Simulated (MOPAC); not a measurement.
# CH3ClMgS (SMILES C[S][Mg][Cl]): PM6-ORG

What is the adiabatic ionisation energy of CH3ClMgS at PM6-ORG? 

The results are computed with MOPAC 23.2.5.

3 further runs of the same task are left out: 3 set aside as unsound or not needed.

## 1. Starting point

The species is CH3ClMgS (7 atoms), meant as a singlet with charge 0. As SMILES, `C[S][Mg][Cl]`. All atoms were displaced at random from a relaxed shape. The run starts from this shape.

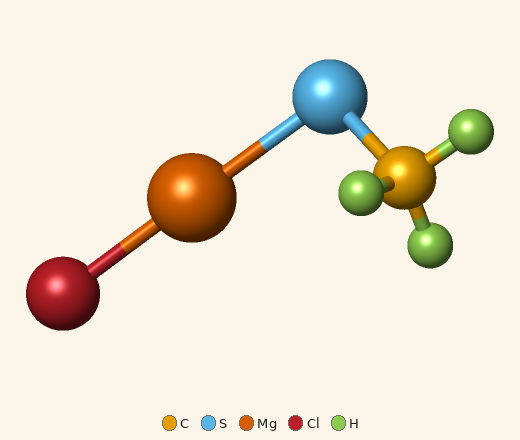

Viewed from a chosen angle; carbon amber, sulfur blue, magnesium orange, chlorine red, hydrogen green.

## 2. A structure relaxation at PM6-ORG

Contents of mol.mop:

```
PM6-ORG EF DISP CYCLES=300 BONDS CHARGE=0 GNORM=0.01 GRADIENTS THREADS=1 AUX(PRECISION=6)
CH3ClMgS
C[S][Mg][Cl]
C     -0.461238 1     1.153256 1    -0.101456 1
S      0.626153 1     0.328306 1     1.159539 1
Mg     0.823238 1    -1.812355 1     0.345553 1
Cl     0.999308 1    -3.804308 1    -0.445934 1
H     -1.414456 1     0.718337 1    -0.153777 1
H     -0.575900 1     2.178202 1     0.259986 1
H      0.021984 1     1.180108 1    -1.075198 1
```

Run with:

```
$ mopac mol.mop
```

mol.out (excerpt; [...] marks lines left out):

```text
MOPAC v23.2.5
PM6-ORG CALCULATION RESULTS
[...]
 *  GNORM      - EXIT WHEN GRADIENT NORM DROPS BELOW 0.010
[...]
           Empirical Formula: C H3 S Mg Cl  =     7 atoms
      MOLECULAR POINT GROUP   :   Cs
[...]
 CYCLE:     1 TIME:   0.008 TIME LEFT:  2.00D  GRAD.:    53.098 HEAT: -56.83051
[...]
 CYCLE:    37 TIME:   0.000 TIME LEFT:  2.00D  GRAD.:     0.009 HEAT: -58.62879
[...]
     SCF FIELD WAS ACHIEVED
[...]
                              SUM =        -58.62879 KCAL/MOL = FINAL HEAT OF FORMATION
          TOTAL ENERGY            =       -632.72195 EV
          ELECTRONIC ENERGY       =      -1473.32935 EV
          CORE-CORE REPULSION     =        840.60740 EV
          COSMO AREA              =        134.49 SQUARE ANGSTROMS
          COSMO VOLUME            =        118.84 CUBIC ANGSTROMS
          GRADIENT NORM           =          0.00889          =       0.00336 PER ATOM
          IONIZATION POTENTIAL    =          8.311124 EV
          HOMO LUMO ENERGIES (EV) =         -8.311 -1.076
          NO. OF FILLED LEVELS    =         11
          MOLECULAR WEIGHT        =        106.8527         POINT GROUP:  Cs
[...]
                             CARTESIAN COORDINATES
   1    C       -0.450428965     1.189339142    -0.078062304
   2    S        0.606041143     0.382804148     1.163226436
   3   Mg        0.825525628    -1.833691962     0.331108961
   4   Cl        1.012167448    -3.865890882    -0.456497660
   5    H       -1.429052211     0.703469205    -0.127253938
   6    H       -0.583391083     2.225790060     0.249581730
   7    H        0.032685581     1.185478497    -1.059289315
           Empirical Formula: C H3 S Mg Cl  =     7 atoms
      MOLECULAR POINT GROUP   :   Cs
[...]
              NET ATOMIC CHARGES AND DIPOLE CONTRIBUTIONS
  ATOM NO.   TYPE          CHARGE      No. of ELECS.   s-Pop       p-Pop       d-Pop
    1          C          -0.052223        4.0522     0.98477     3.06746
    2          S          -0.466523        6.4665     1.92155     4.48419     0.06078
    3         Mg           0.757208        1.2428     0.42070     0.82210
    4         Cl          -0.402149        7.4021     1.99179     5.41001     0.00035
    5          H           0.049916        0.9501     0.95008
    6          H           0.064009        0.9360     0.93599
    7          H           0.049762        0.9502     0.95024
 DIPOLE           X         Y         Z       TOTAL
 POINT-CHG.    -0.712     0.778    -0.708     1.270
 HYBRID         0.023    -0.554    -0.259     0.612
 SUM           -0.689     0.224    -0.967     1.208
[...]
 * JOB ENDED NORMALLY *
[...]
```

Run time: 0.14 s. Hardware: 1 thread of Arm Neoverse V2, shared host.

The path in brief:

```csv
step,energy from the first frame kept (eV),largest force (eV/Å)
0,0.0000,1.5817
2,-0.0626,0.6876
4,-0.0732,0.3877
6,-0.0776,0.0450
8,-0.0778,0.0156
10,-0.0779,0.0104
12,-0.0779,0.0056
14,-0.0779,0.0081
16,-0.0779,0.0089
18,-0.0779,0.0065
20,-0.0780,0.0041
22,-0.0780,0.0038
24,-0.0780,0.0041
26,-0.0780,0.0028
28,-0.0780,0.0019
30,-0.0780,0.0009
32,-0.0780,0.0004
34,-0.0780,0.0004
36,-0.0780,0.0003
```

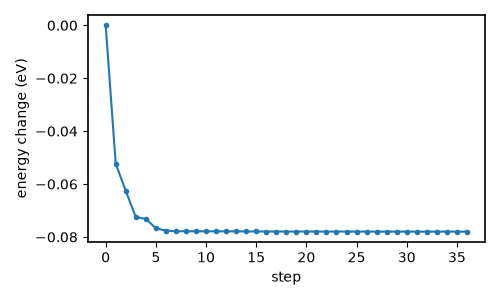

Energy along the run.

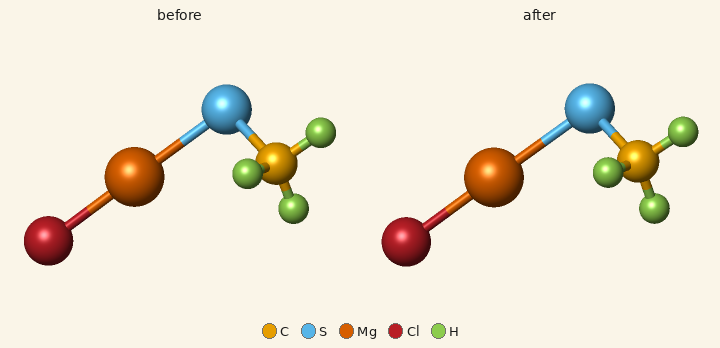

Before and after, at one scale.

After the run. Bond lengths: C1–S2 1.819 Å, S2–Mg3 2.378 Å, Mg3–Cl4 2.187 Å, C1–H5 1.094 Å, C1–H6 1.095 Å, C1–H7 1.094 Å. Angles: C1–S2–Mg3 103.2°, S2–Mg3–Cl4 179.3°, S2–C1–H5 110.7°, S2–C1–H6 106.6°, S2–C1–H7 110.7°, H5–C1–H6 109.0°, H5–C1–H7 110.7°, H6–C1–H7 109.0°.

## 3. The doublet cation: a structure relaxation at PM6-ORG

Contents of ch3clmgs.mop:

```
pm6-org cycles=300 disp charge=1 gnorm=0.05 uhf doublet aux(precision=9) threads=1
CH3ClMgS charge 1

C     -0.450429 +1     1.189339 +1    -0.078062 +1
S      0.606041 +1     0.382804 +1     1.163226 +1
Mg     0.825526 +1    -1.833692 +1     0.331109 +1
Cl     1.012167 +1    -3.865891 +1    -0.456498 +1
H     -1.429052 +1     0.703469 +1    -0.127254 +1
H     -0.583391 +1     2.225790 +1     0.249582 +1
H      0.032686 +1     1.185478 +1    -1.059289 +1
```

Run with:

```
$ mopac ch3clmgs.mop
```

ch3clmgs.out:

```text
MOPAC v23.2.5
PM6-ORG CALCULATION RESULTS

 *  PM6-ORG    - The PM6-ORG Hamiltonian to be used
 *  DOUBLET    - SPIN STATE DEFINED AS A DOUBLET
 *  UHF        - UNRESTRICTED HARTREE-FOCK CALCULATION
 *
 *
 *
 *                 CHARGE ON SYSTEM = +1
 *
 *
 *
 *  THREADS=1  - MULTI-THREADING NOT USED
 *  CYCLES=    - DO A MAXIMUM OF 300 STEPS
 *  GNORM      - EXIT WHEN GRADIENT NORM DROPS BELOW 0.050
 *  AUX        - OUTPUT AUXILIARY INFORMATION
 *  DISP       - PRINT DISPERSION AND HYDROGEN BOND ENERGIES
pm6-org cycles=300 disp charge=1 gnorm=0.05 uhf doublet aux(precision=9) threads=1
 CH3ClMgS charge 1

   ATOM   CHEMICAL          X               Y               Z
  NUMBER   SYMBOL      (ANGSTROMS)     (ANGSTROMS)     (ANGSTROMS)

     1       C         -0.45042900  *   1.18933900  *  -0.07806200  *
     2       S          0.60604100  *   0.38280400  *   1.16322600  *
     3      Mg          0.82552600  *  -1.83369200  *   0.33110900  *
     4      Cl          1.01216700  *  -3.86589100  *  -0.45649800  *
     5       H         -1.42905200  *   0.70346900  *  -0.12725400  *
     6       H         -0.58339100  *   2.22579000  *   0.24958200  *
     7       H          0.03268600  *   1.18547800  *  -1.05928900  *

          CARTESIAN COORDINATES

    NO.       ATOM           X           Y           Z

     1         C         -0.4504      1.1893     -0.0781
     2         S          0.6060      0.3828      1.1632
     3        Mg          0.8255     -1.8337      0.3311
     4        Cl          1.0122     -3.8659     -0.4565
     5         H         -1.4291      0.7035     -0.1273
     6         H         -0.5834      2.2258      0.2496
     7         H          0.0327      1.1855     -1.0593

           Empirical Formula: C H3 S Mg Cl  =     7 atoms

      MOLECULAR POINT GROUP   :   Cs

 DOUBLET STATE CALCULATION

          UHF CALCULATION, NO. OF ALPHA ELECTRONS =   11
                           NO. OF BETA  ELECTRONS =   10

          Geometry optimization using EF

          DIAGONAL MATRIX USED AS START HESSIAN

 CYCLE:     1 TIME:   0.016 TIME LEFT:  2.00D  GRAD.:    54.672 HEAT:  126.1608
 CYCLE:     2 TIME:   0.008 TIME LEFT:  2.00D  GRAD.:    18.668 HEAT:  124.4604
 CYCLE:     3 TIME:   0.008 TIME LEFT:  2.00D  GRAD.:    18.686 HEAT:  124.3532
 CYCLE:     4 TIME:   0.000 TIME LEFT:  2.00D  GRAD.:     9.031 HEAT:  124.1568
 CYCLE:     5 TIME:   0.008 TIME LEFT:  2.00D  GRAD.:    10.967 HEAT:  124.1023
 CYCLE:     6 TIME:   0.000 TIME LEFT:  2.00D  GRAD.:     3.685 HEAT:  124.0356
 CYCLE:     7 TIME:   0.000 TIME LEFT:  2.00D  GRAD.:     2.185 HEAT:  124.0171
 CYCLE:     8 TIME:   0.008 TIME LEFT:  2.00D  GRAD.:     1.777 HEAT:  124.0080
 CYCLE:     9 TIME:   0.000 TIME LEFT:  2.00D  GRAD.:     1.289 HEAT:  124.0019
 CYCLE:    10 TIME:   0.008 TIME LEFT:  2.00D  GRAD.:     1.284 HEAT:  123.9967
 CYCLE:    11 TIME:   0.000 TIME LEFT:  2.00D  GRAD.:     1.106 HEAT:  123.9932
 CYCLE:    12 TIME:   0.008 TIME LEFT:  2.00D  GRAD.:     0.811 HEAT:  123.9912
 CYCLE:    13 TIME:   0.000 TIME LEFT:  2.00D  GRAD.:     0.707 HEAT:  123.9901
 CYCLE:    14 TIME:   0.008 TIME LEFT:  2.00D  GRAD.:     0.709 HEAT:  123.9889
 CYCLE:    15 TIME:   0.000 TIME LEFT:  2.00D  GRAD.:     0.593 HEAT:  123.9878
 CYCLE:    16 TIME:   0.008 TIME LEFT:  2.00D  GRAD.:     0.311 HEAT:  123.9867
 CYCLE:    17 TIME:   0.008 TIME LEFT:  2.00D  GRAD.:     0.245 HEAT:  123.9866
 CYCLE:    18 TIME:   0.000 TIME LEFT:  2.00D  GRAD.:     0.334 HEAT:  123.9865
 CYCLE:    19 TIME:   0.008 TIME LEFT:  2.00D  GRAD.:     0.488 HEAT:  123.9861
 CYCLE:    20 TIME:   0.000 TIME LEFT:  2.00D  GRAD.:     0.516 HEAT:  123.9856
 CYCLE:    21 TIME:   0.008 TIME LEFT:  2.00D  GRAD.:     0.421 HEAT:  123.9850
 CYCLE:    22 TIME:   0.000 TIME LEFT:  2.00D  GRAD.:     0.800 HEAT:  123.9850
 CYCLE:    23 TIME:   0.008 TIME LEFT:  2.00D  GRAD.:     0.354 HEAT:  123.9843
 CYCLE:    24 TIME:   0.000 TIME LEFT:  2.00D  GRAD.:     0.255 HEAT:  123.9842
 CYCLE:    25 TIME:   0.008 TIME LEFT:  2.00D  GRAD.:     0.162 HEAT:  123.9842
 CYCLE:    26 TIME:   0.000 TIME LEFT:  2.00D  GRAD.:     0.148 HEAT:  123.9842
 CYCLE:    27 TIME:   0.008 TIME LEFT:  2.00D  GRAD.:     0.084 HEAT:  123.9841
 CYCLE:    28 TIME:   0.000 TIME LEFT:  2.00D  GRAD.:     0.071 HEAT:  123.9840
 CYCLE:    29 TIME:   0.008 TIME LEFT:  2.00D  GRAD.:     0.041 HEAT:  123.9840

     GRADIENT =  0.04051 IS LESS THAN CUTOFF =  0.05000

 -------------------------------------------------------------------------------
 pm6-org cycles=300 disp charge=1 gnorm=0.05 uhf doublet aux(precision=9) threads=1
 CH3ClMgS charge 1

     GEOMETRY OPTIMISED USING EIGENVECTOR FOLLOWING (EF).
     SCF FIELD WAS ACHIEVED

                              PM6-ORG CALCULATION

          FINAL HEAT OF FORMATION =        123.98397 KCAL/MOL =     518.74893 KJ/MOL

          TOTAL ENERGY            =     -14408.22149 KCAL/MOL = ELECTRONIC ENERGY + CORE-CORE REPULSION
          ENERGY OF ATOMS         =      14539.85828 KCAL/MOL
                              SUM =        131.63679 KCAL/MOL
          DISPERSION ENERGY       =        -13.18139 KCAL/MOL
          H - H CORRECTION ENERGY =          5.52857 KCAL/MOL
                              SUM =        123.98397 KCAL/MOL = FINAL HEAT OF FORMATION

          TOTAL ENERGY            =       -624.79962 EV
          ELECTRONIC ENERGY       =      -1463.03086 EV
          CORE-CORE REPULSION     =        838.23124 EV
          COSMO AREA              =        135.11 SQUARE ANGSTROMS
          COSMO VOLUME            =        119.21 CUBIC ANGSTROMS

          GRADIENT NORM           =          0.04051          =       0.01531 PER ATOM
          IONIZATION POTENTIAL    =         14.120246 EV
          ALPHA SOMO LUMO (EV)    =        -14.351 -5.420
          BETA  SOMO LUMO (EV)    =        -14.120 -7.532
          NO. OF ALPHA ELECTRONS  =         11
          NO. OF BETA  ELECTRONS  =         10
          MOLECULAR WEIGHT        =        106.8527         POINT GROUP:  Cs

          MOLECULAR DIMENSIONS (Angstroms)

            Atom       Atom       Distance
            H     6   Cl     4     6.41437
            S     2    H     7     2.32049
            H     5    H     7     1.64137

          SCF CALCULATIONS        =         32

          WALL-CLOCK TIME         =      0.133 SECONDS
          COMPUTATION TIME        =      0.099 SECONDS

   ATOM   CHEMICAL          X               Y               Z
  NUMBER   SYMBOL      (ANGSTROMS)     (ANGSTROMS)     (ANGSTROMS)

     1       C         -0.44299078  *   1.21836843  *  -0.05340022  *
     2       S          0.58263935  *   0.43696504  *   1.15932578  *
     3      Mg          0.85660047  *  -1.90036823  *   0.34613585  *
     4      Cl          1.01137260  *  -3.89400998  *  -0.47551005  *
     5       H         -1.42896131  *   0.73353513  *  -0.12173923  *
     6       H         -0.61023149  *   2.27366037  *   0.21326893  *
     7       H          0.01785758  *   1.19605909  *  -1.05266205  *

                             CARTESIAN COORDINATES

   1    C       -0.442990783     1.218368427    -0.053400217
   2    S        0.582639346     0.436965041     1.159325781
   3   Mg        0.856600465    -1.900368233     0.346135852
   4   Cl        1.011372599    -3.894009981    -0.475510046
   5    H       -1.428961308     0.733535135    -0.121739230
   6    H       -0.610231486     2.273660372     0.213268929
   7    H        0.017857577     1.196059089    -1.052662048

           Empirical Formula: C H3 S Mg Cl  =     7 atoms

      MOLECULAR POINT GROUP   :   Cs

          ALPHA EIGENVALUES
 -38.31465 -27.06133 -20.25711 -20.13735 -18.37050 -18.31005 -15.71785 -14.72662
 -14.57213 -14.42047 -14.35132  -5.41981  -4.99803  -4.81964  -4.53515  -3.84696
  -3.64256  -3.49541  -3.43912  -3.36878  -1.84696   0.86699   0.95931   1.28812
  84.61262  84.65746  84.66118  84.76710  84.76714

           BETA EIGENVALUES
 -34.75244 -26.23768 -20.08763 -19.96537 -18.30854 -18.05251 -15.69054 -14.46499
 -14.43668 -14.12025  -7.53245  -5.29553  -4.86976  -4.62759  -4.44022  -3.82278
  -3.34258  -3.31384  -3.18818  -3.13118  -1.67731   0.93385   1.04065   1.28658
  84.61479  84.66163  84.66254  84.77108  84.77108

              NET ATOMIC CHARGES AND DIPOLE CONTRIBUTIONS

  ATOM NO.   TYPE          CHARGE      No. of ELECS.   s-Pop       p-Pop       d-Pop
    1          C          -0.249594        4.2496     1.00688     3.24271
    2          S           0.329156        5.6708     1.90875     3.69859     0.06350
    3         Mg           0.851567        1.1484     0.37857     0.76986
    4         Cl          -0.275797        7.2758     1.99323     5.28204     0.00053
    5          H           0.112746        0.8873     0.88725
    6          H           0.119961        0.8800     0.88004
    7          H           0.111960        0.8880     0.88804
 DIPOLE           X         Y         Z       TOTAL
 POINT-CHG.    -0.556     5.770     2.215     6.206
 HYBRID        -0.168     0.269    -0.120     0.339
 SUM           -0.724     6.039     2.095     6.433

          ATOMIC ORBITAL ELECTRON POPULATIONS

     Atom    s        px        py        pz      x^2-y^2     xz        z^2       yz        xy
    1  C   1.00688   1.06745   1.12293   1.05233
    2  S   1.90875   1.02800   1.44092   1.22967   0.01044   0.02097   0.00978   0.01245   0.00986
    3 Mg   0.37857   0.12700   0.47220   0.17067
    4 Cl   1.99323   1.88616   1.55942   1.83646   0.00017   0.00002   0.00007   0.00016   0.00011
    5  H   0.88725
    6  H   0.88004
    7  H   0.88804

                    (SZ)    =    0.500000
                    (S**2)  =    0.754294

          ATOMIC ORBITAL SPIN POPULATIONS

    Atom   Total    s     px     py     pz   x^2-y^2  xz     z^2    yz     xy
         Atomic
    1  C -0.0199 -0.004 -0.003 -0.005 -0.009
    2  S  0.9824  0.019  0.625  0.096  0.240  0.000  0.002 -0.000 -0.001  0.001
    3 Mg -0.0222 -0.011  0.004 -0.014 -0.001
    4 Cl  0.0093  0.000  0.005  0.001  0.003 -0.000 -0.000 -0.000 -0.000 -0.000
    5  H  0.0253  0.025
    6  H  0.0008  0.001
    7  H  0.0242  0.024

 *                    *
 * JOB ENDED NORMALLY *
 *                    *

 TOTAL JOB TIME:             0.14 SECONDS

 == MOPAC DONE ==
```

Run time: 0.16 s. Hardware: 1 thread of Arm Neoverse V2, shared host.

Steps, from the record of the run:

```csv
step,energy from the first frame kept (eV),largest force (eV/Å)
0,0.0000,1.4975
2,-0.0784,0.6018
4,-0.0893,0.3789
6,-0.0930,0.0493
8,-0.0936,0.0346
10,-0.0940,0.0253
12,-0.0941,0.0166
14,-0.0942,0.0159
16,-0.0943,0.0057
18,-0.0943,0.0106
20,-0.0944,0.0099
22,-0.0944,0.0098
24,-0.0944,0.0038
26,-0.0944,0.0022
28,-0.0944,0.0009
```

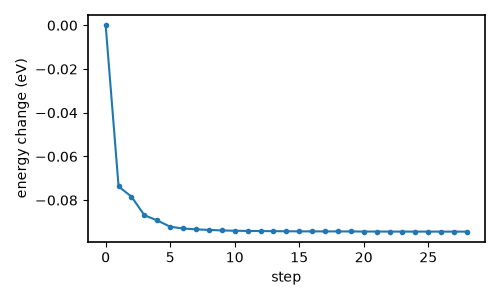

Energy along the run.

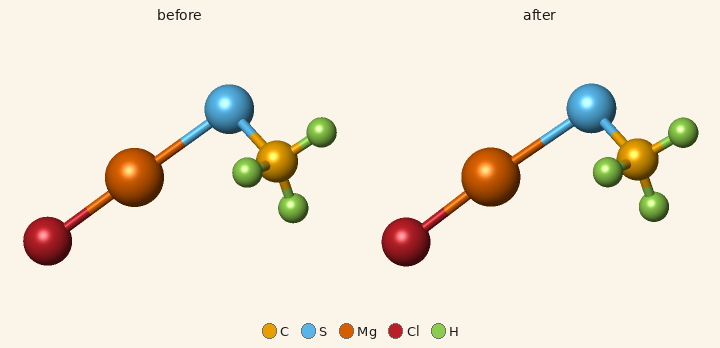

Before and after, at one scale.

After the run. Bond lengths: C1–S2 1.770 Å, S2–Mg3 2.490 Å, Mg3–Cl4 2.162 Å, C1–H5 1.101 Å, C1–H6 1.101 Å, C1–H7 1.101 Å. Angles: C1–S2–Mg3 104.7°, S2–Mg3–Cl4 176.1°, S2–C1–H5 111.5°, S2–C1–H6 110.2°, S2–C1–H7 111.7°, H5–C1–H6 107.5°, H5–C1–H7 108.0°, H6–C1–H7 107.6°.

## 4. Outcome

At PM6-ORG:

| quantity | value |
| --- | --- |
| run 1, PM6-ORG: total energy at the end | -23.25210 Eh |
| run 1, PM6-ORG: dipole moment | 1.21 D |
| run 1, PM6-ORG: HOMO energy | -8.31 eV |
| run 1, PM6-ORG: LUMO energy | -1.08 eV |
| run 1, PM6-ORG: HOMO–LUMO gap | 7.23 eV |
| run 1, PM6-ORG: dispersion energy | -53.96 kJ/mol |
| run 1, PM6-ORG: heat of formation | -58.6 kcal/mol |
| doublet cation: total energy at the end | -22.96096 Eh |
| doublet cation: HOMO energy (over α and β) | -14.12 eV |
| doublet cation: LUMO energy (over α and β) | -7.53 eV |
| doublet cation: dispersion energy | -55.15 kJ/mol |
| doublet cation: heat of formation | 124.0 kcal/mol |
| doublet cation: ⟨S²⟩ | 0.754 |
| adiabatic ionisation energy (to the doublet cation, no zero-point term) | 7.919 eV |

**Reading.** The adiabatic ionisation energy (to the doublet cation, no zero-point term) is 7.92 eV (183 kcal/mol). The optimisation (run 1, PM6-ORG) took 36 steps and changed the energy by -0.078 eV. The optimisation (doublet cation) took 28 steps and changed the energy by -0.094 eV.
